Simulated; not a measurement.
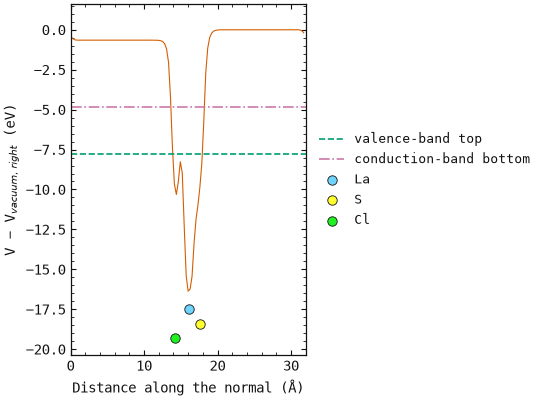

Plane-averaged electrostatic potential energy of an electron across the slab; circles at the bottom mark the heights of the atoms.

Calculation on LaSCl (slab), 3 atoms in the cell, 1H type; a = 4.10 Å, b = 4.10 Å, c = 32.00 Å, α = 90.00°, β = 90.00°, γ = 120.00°.

Computed with an electronic-structure code: DFT r2SCAN, scalar-relativistic, plane waves, PAW, no spin polarisation, 6×6×1 k mesh, 500 eV cutoff.

Q: What are the ionisation potential and the electron affinity of the slab?

A: From the vacuum level at the right face the ionisation potential is 7.77 eV and the electron affinity 4.81 eV; at the left face they are 7.12 and 4.15 eV. The slab's gap, their difference before rounding, is 2.96 eV.

Q: How thick are slab and vacuum?

A: The outermost atoms are 3.3 Å apart, which leaves 28.7 Å of vacuum in a cell 32.0 Å high.

The r2SCAN single point behind this (3 atoms in its input) took 21 s (wall time) on 2 threads of Arm Neoverse V1, with a peak memory of 1.4 GiB. The host was shared with other jobs. The program was a development build.
